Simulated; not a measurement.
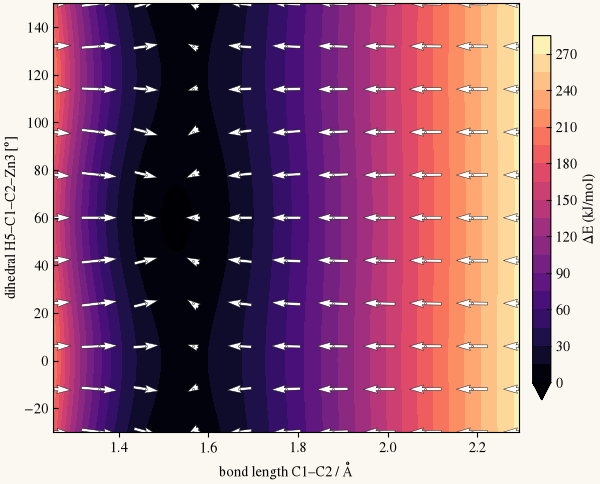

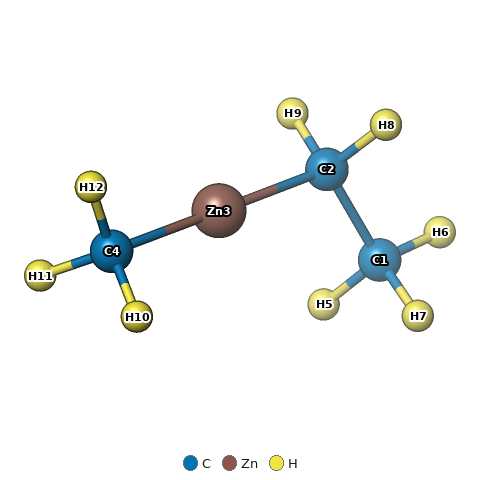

Energy landscape of C3H8Zn, SMILES C[CH2][Zn][CH3]. 
- First axis: bond length C1–C2. Second axis: dihedral H5–C1–C2–Zn3.
- Nothing is relaxed (all other coordinates rigid).
- The scan uses an 11 × 11 grid.
- Points are written as (first, second).
- Energies are in kJ/mol, from the lowest grid point.
- The reference is spin-restricted, which grows unreliable where a bond is stretched far.
- Level of theory: RKS PBE0-D4/def2-SVP.

In the figure: filled contours, dots at the grid points, arrows along the force (downhill), their lengths compressed. Between grid points the surface is interpolated. The second picture is the structure at the lowest point.

> Where are the wells?

The lowest grid point is at (1.565 Å, 60°). The energy also falls towards the edge at (1.565 Å, 150°) (6 kJ/mol above the lowest) and (1.565 Å, −30°) (6 kJ/mol above the lowest), where a further well may lie outside the range. The highest grid point, (2.292 Å, 114°), lies 274 kJ/mol above the lowest.

Grid values (kJ/mol):

```
dihedral H5–C1–C2–Zn3 ↓, bond length C1–C2 →  1.253  1.357  1.461  1.565  1.669  1.773  1.877  1.981  2.084  2.188  2.292
                                         150    191     66     14      6     24     57     98    142    187    231    273
                                         132    206     76     21     11     27     60    100    143    187    232    274
                                         114    208     78     22     11     28     60    100    143    188    232    274
                                          96    197     70     16      8     25     58     99    143    187    231    274
                                          78    181     59      9      2     22     56     97    141    186    231    273
                                          60    174     54      5      0     20     55     96    141    186    230    273
                                          42    181     59      9      2     22     56     97    141    186    231    273
                                          24    197     70     16      8     25     58     99    143    187    231    274
                                           6    208     78     22     11     28     60    100    143    188    232    274
                                         −12    206     76     21     11     27     60    100    143    187    232    274
                                         −30    191     66     14      6     24     57     98    142    187    231    273
```

The input of one point:

```yaml
crystal:
  periodic: [false, false, false]
  atoms:
    - { symbol: C, position_ang: [-1.274994, 1.546807, 0.659638] }
    - { symbol: C, position_ang: [-0.634243, 0.20263, 1.141145] }
    - { symbol: Zn, position_ang: [0.520747, -0.695958, -0.160678] }
    - { symbol: C, position_ang: [1.671153, -1.595083, -1.45075] }
    - { symbol: H, position_ang: [-1.909293, 1.409477, -0.231722] }
    - { symbol: H, position_ang: [-1.914433, 2.008262, 1.432954] }
    - { symbol: H, position_ang: [-0.513688, 2.298133, 0.391998] }
    - { symbol: H, position_ang: [-0.042702, 0.374323, 2.059033] }
    - { symbol: H, position_ang: [-1.427082, -0.507509, 1.43952] }
    - { symbol: H, position_ang: [2.381992, -0.892632, -1.91642] }
    - { symbol: H, position_ang: [1.084679, -2.056831, -2.262166] }
    - { symbol: H, position_ang: [2.262316, -2.394965, -0.975002] }
basis:
  gaussian: { orbitals: def2-SVP }
hamiltonian:
  xc: pbe0
  dispersion: d4
output:
  forces: true
```

Each point was launched as `dft run input.yaml --threads 1 --pin off --max-ram 2560MiB --backend cpu --events-out ev --progress --plain --runs-dir out`. The whole map (121 points run) took 14 min on 1 thread of Arm Neoverse V1, on a shared host.
